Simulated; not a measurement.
CH₈FNSi₂: several calculations on one system

## 1. Relaxation

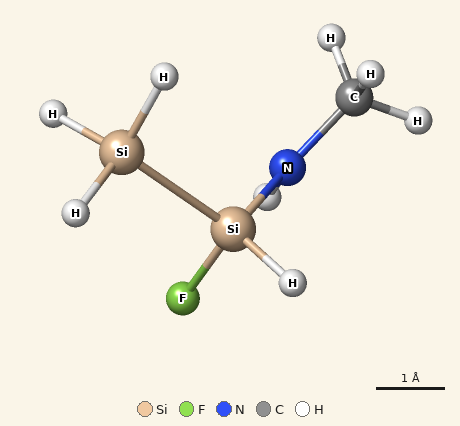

CH$_{8}$FNSi$_{2}$, before the relaxation. A ball-and-stick model, seen from a free direction.

The run was meant to prepare an end point of a later path (reaction) calculation, from a guessed geometry; whether the relaxed structure still is that end point isn't judged here.

The calculation used UKS PBE0/def2-SVP.

Input
```yaml
crystal:
  periodic: [false, false, false]
  atoms:
    - { symbol: Si, position_ang: [-1.008656, 0.145324, -0.345398] }
    - { symbol: F, position_ang: [-1.678201, -0.778805, -1.546763] }
    - { symbol: "N", position_ang: [-0.134068, -1.135074, 0.370514] }
    - { symbol: C, position_ang: [0.654512, -1.343134, 1.550417] }
    - { symbol: H, position_ang: [-0.360228, -1.934724, -0.218891] }
    - { symbol: H, position_ang: [-2.106118, 0.729893, 0.490105] }
    - { symbol: Si, position_ang: [0.277528, 1.842636, -1.337891] }
    - { symbol: H, position_ang: [1.665878, -1.727268, 1.324513] }
    - { symbol: H, position_ang: [0.788268, -0.395329, 2.093938] }
    - { symbol: H, position_ang: [0.180355, -2.049037, 2.25446] }
    - { symbol: H, position_ang: [1.191869, 1.249874, -2.361081] }
    - { symbol: H, position_ang: [-0.581, 2.882596, -1.98548] }
    - { symbol: H, position_ang: [1.109762, 2.513147, -0.288343] }
magnetization:
  spin_polarized: true
basis:
  gaussian: { orbitals: def2-SVP }
hamiltonian:
  xc: pbe0
relax:
  f_tol: 0.03
  max_steps: 50
```

Command:
```bash
dft run input.yaml --threads 4 --pin off --max-ram 5120MiB --backend cpu --events-out ev --progress --plain --runs-dir out
```

Question: Where does the relaxation end?

Answer: The energy falls by 8.06 kcal/mol in 21 geometry steps. Largest force component: 0.68 eV/Å at the start, 0.024 eV/Å at the end. H5 moves most after the best rigid fit: 1.70 Å. Largest moves by element: H 1.70 Å, F 0.78 Å, N 0.63 Å, C 0.42 Å, Si 0.32 Å. Near-neighbour distances that change, for instance: Si1–F2 1.657 → 1.640 Å, N3–C4 1.434 → 1.446 Å, Si1–Si7 2.350 → 2.342 Å, Si1–H6 1.498 → 1.490 Å. Among the angles between lasting bonds that change: F2–Si1–N3 95.3° → 114.0°, Si1–N3–H5 103.4° → 118.1°, Si1–N3–C4 137.3° → 126.3°. Among other motions, groups turn about Si1–N3 by about 85°.

Step by step:

```csv
step,"E − E(0), kcal/mol","largest force component, eV/Å"
0,0.00,0.6772
1,-1.62,0.4526
2,-2.66,0.4518
3,-2.98,0.4283
4,-3.01,0.7577
5,-3.35,0.2629
6,-3.49,0.0703
7,-3.55,0.4537
8,-3.75,0.1311
9,-4.19,0.2363
10,-4.36,0.5170
11,-4.45,0.6009
12,-5.87,0.2863
13,-6.55,0.1879
14,-7.08,0.2869
15,-7.38,0.2642
16,-7.74,0.1354
17,-7.94,0.1639
18,-8.02,0.0811
19,-8.06,0.0431
20,-8.06,0.0406
21,-8.06,0.0239
```

The structure at the end:

```xyz
13

Si   -0.8055    0.2926   -0.1408
F    -2.0366   -0.4226   -0.9549
N     0.4000   -0.7979    0.3966
C     0.3436   -1.6170    1.5873
H     1.1158   -1.0825   -0.2639
H    -1.4316    0.8994    1.0681
Si    0.1865    1.8101   -1.6232
H     1.3097   -1.6259    2.1201
H    -0.4041   -1.2081    2.2839
H     0.0604   -2.6658    1.3831
H     0.9909    1.0605   -2.6402
H    -0.8370    2.6327   -2.3366
H     1.1078    2.7247   -0.8795
```

The end point in the same view:

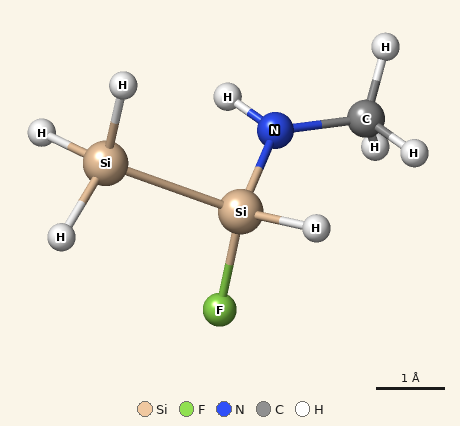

## 2. Relaxation

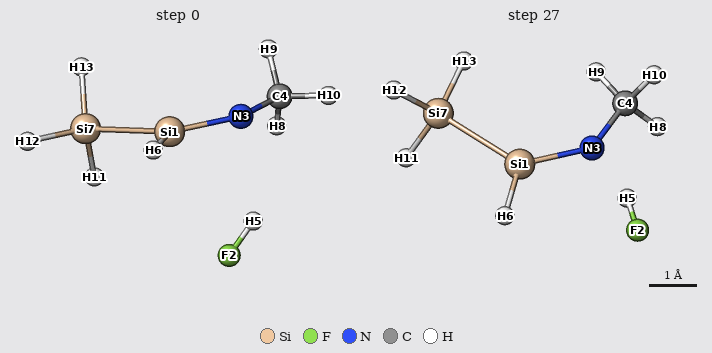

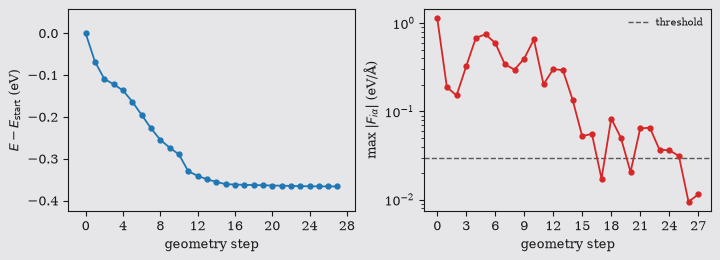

First and last geometry of a relaxation of CH₈FNSi₂, with the history of the run. The picture is a ball-and-stick view, seen from a free direction.

The run was meant to prepare an end point of a later path (reaction) calculation, from a guessed geometry; whether the relaxed structure still is that end point isn't judged here.

These are results of an electronic-structure code, UKS PBE0/def2-SVP, not measurements.

Input file:
```yaml
crystal:
  periodic: [false, false, false]
  atoms:
    - { symbol: Si, position_ang: [-0.913666, 0.492666, 0.0317] }
    - { symbol: F, position_ang: [-1.419781, -1.983224, -1.5456] }
    - { symbol: "N", position_ang: [-0.470962, -0.680119, 1.030119] }
    - { symbol: C, position_ang: [0.71895, -1.239511, 1.575203] }
    - { symbol: H, position_ang: [-1.299383, -2.046682, -0.642397] }
    - { symbol: H, position_ang: [-2.378001, 0.67355, -0.159916] }
    - { symbol: Si, position_ang: [0.429239, 2.010164, -1.183013] }
    - { symbol: H, position_ang: [1.445267, -1.562305, 0.803808] }
    - { symbol: H, position_ang: [1.256371, -0.525651, 2.227948] }
    - { symbol: H, position_ang: [0.499359, -2.125522, 2.19845] }
    - { symbol: H, position_ang: [1.229139, 1.257975, -2.19654] }
    - { symbol: H, position_ang: [-0.45551, 2.995787, -1.876594] }
    - { symbol: H, position_ang: [1.358879, 2.732973, -0.263068] }
magnetization:
  spin_polarized: true
basis:
  gaussian: { orbitals: def2-SVP }
hamiltonian:
  xc: pbe0
relax:
  f_tol: 0.03
  max_steps: 50
```

Run as
```bash
dft run input.yaml --threads 4 --pin off --max-ram 5120MiB --backend cpu --events-out ev --progress --plain --runs-dir out
```

What do the curves and the structures tell?

It converged. After 27 geometry steps the energy has fallen by 0.366 eV. Largest force component: 1.1 eV/Å at the start, 0.011 eV/Å at the end. The forces were under the threshold at step 17 (counted from 0), but the run went on from there. The atom that moves furthest after the best rigid fit is H6 (1.69 Å). Largest moves by element: H 1.69 Å, F 1.62 Å, Si 0.84 Å, N 0.77 Å, C 0.28 Å. Among the contacts that change: F2–H5 0.913 → 0.957 Å, Si1–N3 1.603 → 1.616 Å, Si1–Si7 2.363 → 2.351 Å, N3–C4 1.423 → 1.428 Å. Bond angles that change, for instance: Si1–N3–C4 139.2° → 133.6°, H6–Si1–Si7 114.5° → 118.5°, N3–Si1–Si7 129.3° → 125.5°. Among other motions, groups turn about N3–C4 by about 65°, Si1–Si7 by about 50°.

```csv
step,"E − E(0), eV","largest force component, eV/Å"
0,0.0000,1.1474
1,-0.0681,0.1887
2,-0.1091,0.1519
3,-0.1220,0.3251
4,-0.1366,0.6835
5,-0.1634,0.7482
6,-0.1950,0.5975
7,-0.2268,0.3422
8,-0.2547,0.2978
9,-0.2732,0.3979
10,-0.2896,0.6546
11,-0.3297,0.2030
12,-0.3406,0.3018
13,-0.3489,0.2941
14,-0.3550,0.1367
15,-0.3605,0.0525
16,-0.3614,0.0558
17,-0.3622,0.0173
18,-0.3627,0.0832
19,-0.3632,0.0504
20,-0.3638,0.0206
21,-0.3642,0.0642
22,-0.3647,0.0656
23,-0.3653,0.0368
24,-0.3656,0.0364
25,-0.3658,0.0314
26,-0.3659,0.0095
27,-0.3660,0.0115
```

Limits of the set-up: the start holds two separate molecules, 2.3 Å apart at their closest, whose relative position is a soft coordinate and is computed without a dispersion correction.

## 3. Path

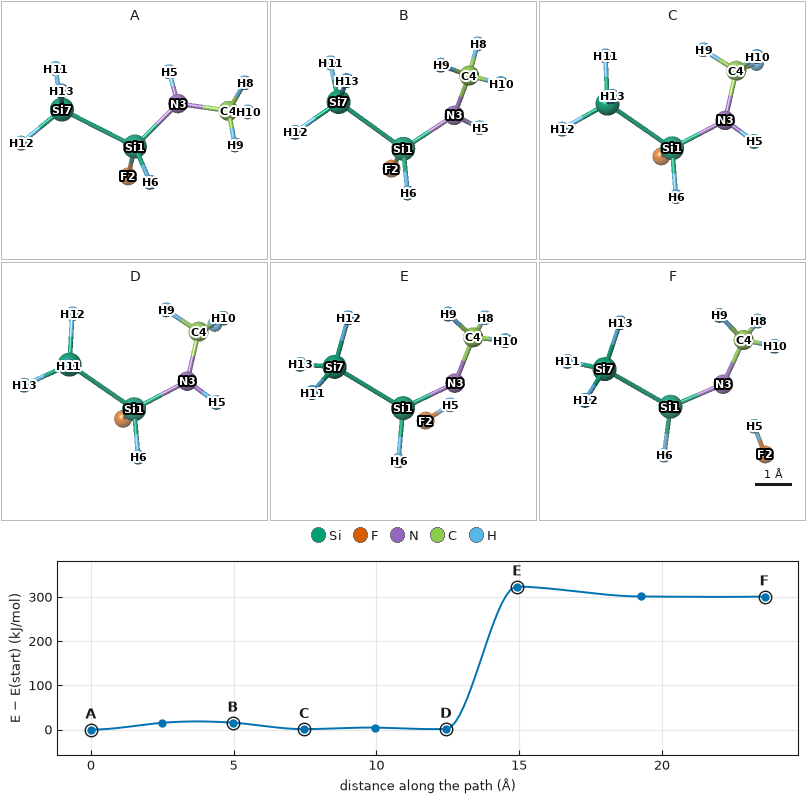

A nudged-elastic-band calculation for CH8FNSi2. Images are numbered from 0 (start) to 8 (end). Frames A to F are images 0, 2, 3, 5, 6, 8. Style: ball-and-stick. Shown face on.

These are results of an electronic-structure code, UKS PBE0/def2-SVP, not measurements. Run with 7 movable images; climbing image; force threshold 0.05 eV/Å; iteration limit 60; starting path through a guess of the saddle point.

> Read off the barrier and say what moves.

The path has more than one stage, and so few images may leave a stage unresolved. Breaking: N3–H5 (1.01 → 1.56 at the top → 1.66 Å), Si1–F2 (1.64 → 2.31 at the top → 3.27 Å). Forming: F2–H5 (3.29 → 1.01 at the top → 0.96 Å). The highest point, image 6, lies 323.8 kJ/mol above the start and 22.7 kJ/mol above the end; the end is at +301.1 kJ/mol relative to the start. The band converged in 41 iterations. The largest component of the band force went from 5.7 to 0.049 eV/Å. The climbing image converged on the top of the path. Its vibrational analysis gives one imaginary mode (231i cm⁻¹), as a transition state must have.

The run took 21 min on 4 threads of Arm Neoverse N1, with other jobs on the host, peak memory 0.45 GiB.
